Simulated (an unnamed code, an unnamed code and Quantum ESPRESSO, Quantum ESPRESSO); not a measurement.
# Computing U for Pd in ScPdO2 in the infinite layer structure

Linear response gives U from how a shell's filling answers a small shift of its potential. The runs below do this for ScPdO2 in the infinite layer structure.

Main program and level: the unnamed code and Quantum ESPRESSO 7.5; functionals named at each step; plane waves, U on orthogonalised atomic orbitals unless named otherwise, collinear spin, no spin–orbit coupling.

### 1. Set-up

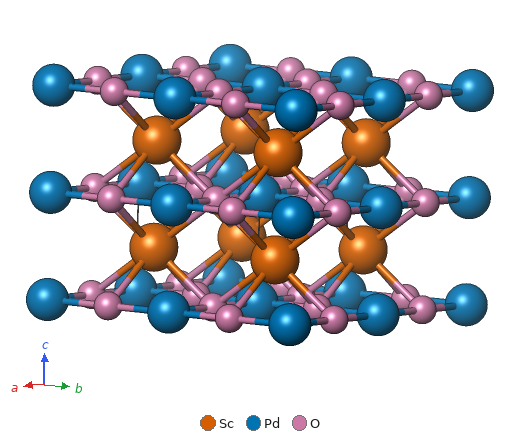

Start, viewed from a free direction; scandium orange, palladium blue, oxygen pink. 2×2×2 cells are drawn. Some periodic images of atoms are drawn too.

This cell was built for the study (infinite layer prototype, lattice guessed from radii), not taken from an experiment; the compound need not form in this structure.

The parent cell was relaxed beforehand in the unnamed code under PBE with U = 1.8 eV on Pd d, ortho-atomic projectors, from parallel moments.

### 2. Choosing the state

The response depends on the magnetic state, so a state is chosen first, with a typed U.

One start converged, under PBE with U = 1.9 eV on Pd d, ortho-atomic projectors, Quantum ESPRESSO with GBRV potentials.

The input, pw.in:

```
&control
  calculation = 'scf'
  prefix = 'pw'
  outdir = './tmp/'
  pseudo_dir = './pseudo/'
  verbosity = 'low'
/
&system
  ibrav = 0
  nat = 4
  ntyp = 3
  ecutwfc = 45
  ecutrho = 360
  nbnd = 29
  occupations = 'smearing'
  smearing = 'fd'
  degauss = 0.00367493
  nspin = 2
  starting_magnetization(1) = 0.0625
/
&electrons
  conv_thr = 1.0e-08
  electron_maxstep = 120
  mixing_beta = 0.3
  mixing_mode = 'plain'
/
ATOMIC_SPECIES
  Pd 106.4200 Pd.upf
  Sc 44.9559 Sc.upf
  O 15.9990 O.upf
CELL_PARAMETERS angstrom
  4.04918124 0.00000000 0.00000000
  0.00000000 4.04918124 0.00000000
  0.00000000 0.00000000 2.91018207
ATOMIC_POSITIONS crystal
  Pd 0.00000000 0.00000000 0.00000000
  Sc 0.50000000 0.50000000 0.50000000
  O 0.50000000 0.00000000 0.00000000
  O 0.00000000 0.50000000 0.00000000
K_POINTS automatic
  6 6 8 0 0 0
HUBBARD {ortho-atomic}
U Pd-4d 1.9
```

Run with:

```
> OMP_NUM_THREADS=1 mpirun -n 8 pw.x -nk 8 -in pw.in > pw.out
```

The log of the run:

```text
Program PWSCF v.7.5 starts
[...]
unit-cell volume          =     321.9965 (a.u.)^3
     number of atoms/cell      =            4
[...]
number of electrons       =        39.00
     number of Kohn-Sham states=           29
     kinetic-energy cutoff     =      45.0000  Ry
     charge density cutoff     =     360.0000  Ry
     scf convergence threshold =      1.0E-08
[...]
Exchange-correlation= SLA  PW   PBE  PBE
[...]
Hubbard projectors: ortho-atomic
     Hubbard parameters of DFT+U (Dudarev formulation) in eV:
[...]
atomic species   magnetization
[...]
16 Sym. Ops., with inversion, found
[...]
number of k points=    50  Fermi-Dirac smearing, width (Ry)=  0.0037
[...]
Number of occupied Hubbard levels =    9.5000
     Atomic wfc used for Hubbard projectors are orthogonalized
[...]
iteration #  1     ecut=    45.00 Ry     beta= 0.30
[...]
Number of occupied Hubbard levels =    7.5738
[...]
total energy              =    -357.07597686 Ry
     estimated scf accuracy    <       2.50842266 Ry
     total magnetization       =     0.36 Bohr mag/cell
     absolute magnetization    =     0.55 Bohr mag/cell
     iteration #  2     ecut=    45.00 Ry     beta= 0.30
[...]
total energy              =    -357.63290937 Ry
     estimated scf accuracy    <       0.69629211 Ry
[...]
atom   3 (R=0.206)  charge=  5.5131  magn=  0.0099
     atom   4 (R=0.206)  charge=  5.5131  magn=  0.0099
     End of self-consistent calculation
     =================== HUBBARD OCCUPATIONS ===================
     ------------------------ ATOM    1 ------------------------
     Tr[ns(  1)] (up, down, total) =   4.46769  4.39649  8.86418
     Atomic magnetic moment for atom   1 =   0.07119
     SPIN  1
     eigenvalues:
       0.642  0.896  0.976  0.977  0.977
     eigenvectors (columns):
       0.000 -1.000  0.000 -0.000  0.000
       0.000 -0.000 -0.000  0.280 -0.960
[...]
occupation matrix ns (before diag.):
[...]
SPIN  2
     eigenvalues:
[...]
eigenvectors (columns):
[...]
occupation matrix ns (before diag.):
[...]
0.000  0.000  0.000  0.572 -0.000
       0.000  0.000  0.000 -0.000  0.976
     Number of occupied Hubbard levels =    8.8642
     Number of k-points >= 100: set verbosity='high' to print the bands.
     the Fermi energy is    14.0576 ev
!    total energy              =    -357.71497897 Ry
     estimated scf accuracy    <          5.2E-10 Ry
     smearing contrib. (-TS)   =      -0.00097793 Ry
     internal energy E=F+TS    =    -357.71400104 Ry
     The total energy is F=E-TS. E is the sum of the following terms:
     one-electron contribution =    -101.40320052 Ry
     hartree contribution      =      75.68115429 Ry
     xc contribution           =     -59.39560936 Ry
     ewald contribution        =    -272.65217082 Ry
     Hubbard energy            =       0.05582537 Ry
     total magnetization       =     0.09 Bohr mag/cell
     absolute magnetization    =     0.10 Bohr mag/cell
     convergence has been achieved in  17 iterations
=------------------------------------------------------------------------------=
   JOB DONE.
=------------------------------------------------------------------------------=
```

It took 17 s on 8 MPI ranks of Arm Neoverse V2, shared host; peak memory 0.78 GiB.

Spin moment in the sphere by atom:

| atom | spin moment in the sphere (μB) |
| --- | --- |
| Sc1 | -0.0024 |
| Pd2 | 0.0670 |
| O3 | 0.0099 |
| O4 | 0.0099 |

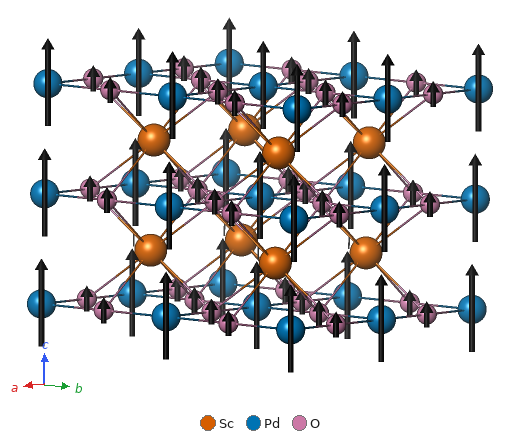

Spin moment in the sphere as arrows, the longest 0.067 μB. Up and down stand for the sign. Arrows give size and sign along the axis of quantisation, drawn up and down the page. Each arrow also spans its atom, so small moments look longer than they are. 2×2×2 cells are drawn. Some periodic images of atoms are drawn too.

### 3. Reference state for the response (PBE, q = 0 alone, QE, GBRV)

The response needs a tightly converged ground state with the Hubbard machinery on and a vanishing or chosen U.

The potential files are GBRV's for PBE; pw.x takes the functional from them. The tables below number the atoms in the order of the source structure, while pw.in lists the atoms with a U first.

pw.in: that of step 2 with these lines changed.

```diff
@@ -13,3 +13,4 @@
   ecutrho = 360
-  nbnd = 29
+  nbnd = 28
+  force_symmorphic = .true.
   occupations = 'smearing'
@@ -17,7 +18,5 @@
   degauss = 0.00367493
-  nspin = 2
-  starting_magnetization(1) = 0.0625
 /
 &electrons
-  conv_thr = 1.0e-08
+  conv_thr = 1.0e-11
   electron_maxstep = 120
@@ -40,4 +39,4 @@
 K_POINTS automatic
-  6 6 8 0 0 0
+  4 4 6 0 0 0
 HUBBARD {ortho-atomic}
-U Pd-4d 1.9
+U Pd-4d 1e-08
```

The log of the run:

```text
[banner, memory and clock lines left out]
Program PWSCF v.7.5 starts
[...]
unit-cell volume          =     321.9965 (a.u.)^3
     number of atoms/cell      =            4
[...]
number of electrons       =        39.00
     number of Kohn-Sham states=           28
     kinetic-energy cutoff     =      45.0000  Ry
     charge density cutoff     =     360.0000  Ry
     scf convergence threshold =      1.0E-11
[...]
Exchange-correlation= SLA  PW   PBE  PBE
[...]
Hubbard projectors: ortho-atomic
     Hubbard parameters of DFT+U (Dudarev formulation) in eV:
[...]
16 Sym. Ops., with inversion, found
[...]
number of k points=    24  Fermi-Dirac smearing, width (Ry)=  0.0037
[...]
Number of occupied Hubbard levels =    9.5000
     Atomic wfc used for Hubbard projectors are orthogonalized
[...]
iteration #  1     ecut=    45.00 Ry     beta= 0.30
[...]
Number of occupied Hubbard levels =    6.9835
[...]
total energy              =    -356.64623926 Ry
     estimated scf accuracy    <       3.64879463 Ry
     iteration #  2     ecut=    45.00 Ry     beta= 0.30
[...]
total energy              =    -357.72660443 Ry
     estimated scf accuracy    <       1.35053772 Ry
     iteration #  3     ecut=    45.00 Ry     beta= 0.30
[...]
total energy              =    -357.71362840 Ry
     estimated scf accuracy    <       0.20576443 Ry
[...]
k = 0.0000-0.5000-0.6957 (  1640 PWs)   bands (ev):
[...]
k = 0.2500 0.2500 0.2319 (  1648 PWs)   bands (ev):
[...]
k = 0.2500 0.2500 0.4638 (  1642 PWs)   bands (ev):
[...]
k = 0.2500 0.2500-0.6957 (  1642 PWs)   bands (ev):
[...]
k = 0.2500-0.5000 0.0000 (  1646 PWs)   bands (ev):
[...]
k = 0.2500-0.5000 0.2319 (  1634 PWs)   bands (ev):
[...]
k = 0.2500-0.5000 0.4638 (  1642 PWs)   bands (ev):
[...]
k = 0.2500-0.5000-0.6957 (  1648 PWs)   bands (ev):
[...]
k =-0.5000-0.5000 0.0000 (  1640 PWs)   bands (ev):
[...]
k =-0.5000-0.5000 0.2319 (  1660 PWs)   bands (ev):
[...]
k =-0.5000-0.5000 0.4638 (  1640 PWs)   bands (ev):
[...]
17.3834  20.3404  21.0534  23.4068
          k =-0.5000-0.5000-0.6957 (  1648 PWs)   bands (ev):
[...]
-4.7828   6.4673   6.5252   7.0262   7.5276   7.5276  10.9140  12.6945
    12.6945  13.1725  13.6595  14.3514  14.9279  14.9279  15.7440  16.4151
    17.3911  19.4037  21.5891  24.1718
     the Fermi energy is    14.0993 ev
!    total energy              =    -357.77671625 Ry
     estimated scf accuracy    <          2.6E-12 Ry
     smearing contrib. (-TS)   =      -0.00095633 Ry
     internal energy E=F+TS    =    -357.77575992 Ry
     The total energy is F=E-TS. E is the sum of the following terms:
     one-electron contribution =    -101.23814587 Ry
     hartree contribution      =      75.47640220 Ry
     xc contribution           =     -59.36184543 Ry
     ewald contribution        =    -272.65217082 Ry
     Hubbard energy            =       0.00000000 Ry
     convergence has been achieved in  18 iterations
```

Wall time 5.7 s (8 MPI ranks); peak memory 0.64 GiB; 45 s of CPU time.

This step gave:

```
final state : non-magnetic
```

### 4. PBE, q = 0 alone, QE, GBRV

The cheapest recipe shifts the site in the one cell. hp.x does this by perturbation theory on a saved ground state with a vanishing U.

The input, hp.in:

```
&inputhp
  prefix = 'pw'
  outdir = './tmp/'
  nq1 = 1, nq2 = 1, nq3 = 1
  conv_thr_chi = 1.0e-06
  iverbosity = 2
/
```

Run with:

```
> OMP_NUM_THREADS=1 mpirun -n 8 hp.x -nk 8 -in hp.in > hp.out
```

The log of the run:

```text
[banner, memory and clock lines left out]
Program HP v.7.5 starts
[...]
Calculation of Hubbard parameters using the HP code based on DFPT
[...]
Exchange-correlation= PBE
[...]
unit-cell volume          =      321.9965 (a.u.)^3
     number of atoms/cell      =             4
[...]
Input Hubbard parameters (in eV):
[...]
The grid of q-points ( 1, 1, 1)  (  1 q-points ) :
[...]
Calculation for q #   1 = (   0.0000000   0.0000000   0.0000000 )
[...]
G cutoff =  533.9185  (  37261 G-vectors)     FFT grid: ( 48, 48, 36)
     G cutoff =  266.9592  (  13131 G-vectors)  smooth grid: ( 36, 36, 24)
[...]
Atomic wfc used for the projector on the Hubbard manifold are orthogonalized
[...]
atom #  1   q point #   1   iter #   1
[...]
chi:   1  -0.3669945803
[...]
atom #  1   q point #   1   iter #   2
[...]
chi:   1   0.2976352764   residue:    0.6646298568
[...]
atom #  1   q point #   1   iter #   3
[...]
chi:   1  -0.1081503490   residue:    0.4057856254
[...]
atom #  1   q point #   1   iter #   4
[...]
chi:   1  -0.1088674486   residue:    0.0007170997
[...]
atom #  1   q point #   1   iter #   5
[...]
chi:   1  -0.1073475887   residue:    0.0015198599
[...]
atom #  1   q point #   1   iter #   6
[...]
chi:   1  -0.1063051460   residue:    0.0010424427
[...]
chi:   1  -0.1062271940   residue:    0.0000779521
[...]
chi:   1  -0.1063380123   residue:    0.0001108183
[...]
chi:   1  -0.1062917564   residue:    0.0000462558
[...]
atom #  1   q point #   1   iter #  10
[...]
chi:   1  -0.1063134607   residue:    0.0000217043
[...]
atom #  1   q point #   1   iter #  11
[...]
chi:   1  -0.1063059914   residue:    0.0000074694
[...]
atom #  1   q point #   1   iter #  12
[...]
chi:   1  -0.1063062471   residue:    0.0000002557
[...]
CONVERGENCE HAS BEEN REACHED
[...]
q #   1 =  0.000000000   0.000000000   0.000000000
     Post-processing calculation of Hubbard parameters ...
[...]
```

Elapsed: 16 s, on 8 MPI ranks; peak memory 0.68 GiB; 2.1 min of CPU time.

The response of each shell:

| site | electrons | χ₀ (1/eV) | χ (1/eV) | U (eV) |
| --- | --- | --- | --- | --- |
| Pd (site 1 of hp.x) | 8.815 | -0.3670 | -0.1063 | 6.68 |

For Pd the on-site elements alone give 1/χ₀ − 1/χ = 6.68 eV, and the program reports 6.68 eV from the full matrices.

Hubbard_parameters.dat:

```text
=-------------------------------------------------------------------------------=

                                 Hubbard U parameters:

       site n.  type  label  spin  new_type  new_label  manifold  Hubbard U (eV)
         1        1   Pd       1      1         Pd         4d       6.6819

  =-------------------------------------------------------------------------------=

          chi0 matrix :
   -0.366995

          chi matrix :
   -0.106306

        chi0^{-1} matrix :
   -2.724836

        chi^{-1} matrix :
   -9.406785

         Hubbard matrix :
    6.681949
```

U on Pd is 6.68 eV. All images of the site are shifted together here, so the value is not converged.

Spin is switched off in this run, so a non-magnetic state is imposed, not found.

### 5. SCF at the computed U (PBE+U (6.68 eV, computed), QE, GBRV)

A last run at the computed value shows what it does to the state.

pw.in: that of step 3 with these lines changed.

```diff
@@ -14,3 +14,2 @@
   nbnd = 28
-  force_symmorphic = .true.
   occupations = 'smearing'
@@ -20,3 +19,3 @@
 &electrons
-  conv_thr = 1.0e-11
+  conv_thr = 1.0e-08
   electron_maxstep = 120
@@ -41,2 +40,2 @@
 HUBBARD {ortho-atomic}
-U Pd-4d 1e-08
+U Pd-4d 6.68
```

Run with:

```
> OMP_NUM_THREADS=1 mpirun -n 8 pw.x -nk 8 -in pw.in > pw.out
```

The log of the run:

```text
[banner, memory and clock lines left out]
Program PWSCF v.7.5 starts
[...]
unit-cell volume          =     321.9965 (a.u.)^3
     number of atoms/cell      =            4
[...]
number of electrons       =        39.00
     number of Kohn-Sham states=           28
     kinetic-energy cutoff     =      45.0000  Ry
     charge density cutoff     =     360.0000  Ry
     scf convergence threshold =      1.0E-08
[...]
estimated scf accuracy    <          5.1E-10 Ry
     smearing contrib. (-TS)   =      -0.00123464 Ry
     internal energy E=F+TS    =    -357.58471317 Ry
     The total energy is F=E-TS. E is the sum of the following terms:
     one-electron contribution =    -101.76496789 Ry
     hartree contribution      =      76.11075954 Ry
     xc contribution           =     -59.45053280 Ry
     ewald contribution        =    -272.65217082 Ry
     Hubbard energy            =       0.17219879 Ry
     convergence has been achieved in  13 iterations
[key lines of the parts left out:]
!    total energy              =    -357.58594781 Ry
the Fermi energy is    13.9619 ev
```

Wall time 4.5 s (8 MPI ranks); peak memory 0.64 GiB.

Read from the output:

| Property | Result |
| --- | --- |
| final state | non-magnetic |

### 6. Reference state for the response (PBE, q-mesh 2×2×2, QE, GBRV)

The response needs a tightly converged ground state with the Hubbard machinery on and a vanishing or chosen U.

pw.in: that of step 5 with these lines changed.

```diff
@@ -14,2 +14,3 @@
   nbnd = 28
+  force_symmorphic = .true.
   occupations = 'smearing'
@@ -19,3 +20,3 @@
 &electrons
-  conv_thr = 1.0e-08
+  conv_thr = 1.0e-11
   electron_maxstep = 120
@@ -40,2 +41,2 @@
 HUBBARD {ortho-atomic}
-U Pd-4d 6.68
+U Pd-4d 1e-08
```

The log of the run:

```text
[banner, memory and clock lines left out]
Program PWSCF v.7.5 starts
[...]
unit-cell volume          =     321.9965 (a.u.)^3
     number of atoms/cell      =            4
[...]
number of electrons       =        39.00
     number of Kohn-Sham states=           28
     kinetic-energy cutoff     =      45.0000  Ry
     charge density cutoff     =     360.0000  Ry
     scf convergence threshold =      1.0E-11
[...]
estimated scf accuracy    <          2.6E-12 Ry
     smearing contrib. (-TS)   =      -0.00095633 Ry
     internal energy E=F+TS    =    -357.77575992 Ry
     The total energy is F=E-TS. E is the sum of the following terms:
     one-electron contribution =    -101.23814587 Ry
     hartree contribution      =      75.47640220 Ry
     xc contribution           =     -59.36184543 Ry
     ewald contribution        =    -272.65217082 Ry
     Hubbard energy            =       0.00000000 Ry
     convergence has been achieved in  18 iterations
[key lines of the parts left out:]
!    total energy              =    -357.77671625 Ry
the Fermi energy is    14.0993 ev
```

Wall time 5.7 s (8 MPI ranks); peak memory 0.64 GiB; 45 s of CPU time.

This step gave:

```yaml
final_state: non-magnetic
```

### 7. PBE, q-mesh 2×2×2, QE, GBRV

A mesh of wavevectors stands for a supercell in which the shifted site is farther from its images. hp.x does this by perturbation theory on a saved ground state with a vanishing U.

The input, hp.in:

```
&inputhp
  prefix = 'pw'
  outdir = './tmp/'
  nq1 = 2, nq2 = 2, nq3 = 2
  conv_thr_chi = 1.0e-06
  iverbosity = 2
/
```

Run with:

```
> OMP_NUM_THREADS=1 mpirun -n 8 hp.x -nk 8 -in hp.in > hp.out
```

The log of the run:

```text
[banner, memory and clock lines left out]
Program HP v.7.5 starts
[...]
Calculation of Hubbard parameters using the HP code based on DFPT
[...]
Exchange-correlation= PBE
[...]
unit-cell volume          =      321.9965 (a.u.)^3
     number of atoms/cell      =             4
[...]
Input Hubbard parameters (in eV):
[...]
The grid of q-points ( 2, 2, 2)  (  6 q-points ) :
[...]
Calculation for q #   1 = (   0.0000000   0.0000000   0.0000000 )
[...]
G cutoff =  533.9185  (  37261 G-vectors)     FFT grid: ( 48, 48, 36)
     G cutoff =  266.9592  (  13131 G-vectors)  smooth grid: ( 36, 36, 24)
[...]
Atomic wfc used for the projector on the Hubbard manifold are orthogonalized
[...]
atom #  1   q point #   1   iter #   1
[...]
chi:   1  -0.3669945803
[...]
atom #  1   q point #   1   iter #   2
[...]
chi:   1   0.2976352764   residue:    0.6646298568
[...]
atom #  1   q point #   1   iter #   3
[...]
chi:   1  -0.1081503490   residue:    0.4057856254
[...]
chi:   1  -0.1088674486   residue:    0.0007170997
[...]
CONVERGENCE HAS BEEN REACHED
[...]
Calculation for q #   2 = (   0.0000000   0.0000000  -0.6956921 )
[...]
unit-cell volume          =     321.9965 (a.u.)^3
     number of atoms/cell      =            4
[...]
number of electrons       =        39.00
     number of Kohn-Sham states=           28
     kinetic-energy cutoff     =      45.0000  Ry
     charge density cutoff     =     360.0000  Ry
     Exchange-correlation= PBE
[...]
Hubbard projectors: ortho-atomic
     Hubbard parameters of DFT+U (Dudarev formulation) in eV:
[...]
16 Sym. Ops., with inversion, found
[...]
number of k points=    48  Fermi-Dirac smearing, width (Ry)=  0.0037
[...]
Number of occupied Hubbard levels =    8.8150
     Atomic wfc used for Hubbard projectors are orthogonalized
[...]
G cutoff =  533.9185  (  37261 G-vectors)     FFT grid: ( 48, 48, 36)
     G cutoff =  266.9592  (  13131 G-vectors)  smooth grid: ( 36, 36, 24)
[...]
Atomic wfc used for the projector on the Hubbard manifold are orthogonalized
[...]
chi:   1  -0.5062499228
[...]
atom #  1   q point #   6   iter #   9
      chi:   1  -0.1280067556   residue:    0.0000142093
[...]
atom #  1   q point #   6   iter #  10
      chi:   1  -0.1280067638   residue:    0.0000000081
[...]
CONVERGENCE HAS BEEN REACHED
[...]
q #   1 =  0.000000000   0.000000000   0.000000000
[...]
q #   2 =  0.000000000   0.000000000  -0.695692081
[...]
q #   3 =  0.000000000  -0.500000000   0.000000000
[...]
q #   4 =  0.000000000  -0.500000000  -0.695692081
[...]
q #   5 = -0.500000000  -0.500000000   0.000000000
[...]
q #   6 = -0.500000000  -0.500000000  -0.695692081
[...]
Post-processing calculation of Hubbard parameters ...
[...]
```

The job ended after 1.8 min (8 MPI ranks; peak memory 0.72 GiB; 15 min of CPU time).

Bare and screened response, and U:

| site | electrons | χ₀ (1/eV) | χ (1/eV) | U (eV) |
| --- | --- | --- | --- | --- |
| Pd (site 1 of hp.x) | 8.815 | -0.4448 | -0.1151 | 6.40 |

For Pd the on-site elements alone give 1/χ₀ − 1/χ = 6.44 eV, and the program reports 6.40 eV from the full matrices.

U on Pd is 6.40 eV here against 6.68 eV (-4 %) in the run that differs in the way the response is sampled alone (PBE, q = 0 alone, QE, GBRV), at 5.3 times its CPU time (pw.x runs counted).

Spin is switched off in this run, so a non-magnetic state is imposed, not found.

[end of part 1 of 4]

[Logs and program files are shortened in this print: banners, set-up blocks, solver, clock and traceback lines can be left out without a mark of their own.]

[Logs are printed without paths, hosts, clocks, repeated set-up lines and the standing remarks that a program may print on its own settings, such as how far it seeks lower states.]

[Hosts, paths, dates, database ids (printed as entryN), source tags and the programs' standing remarks are cut or masked in the printed files.]

[Where a cell is said to come from a database of computed structures, the database is the Materials Project.]
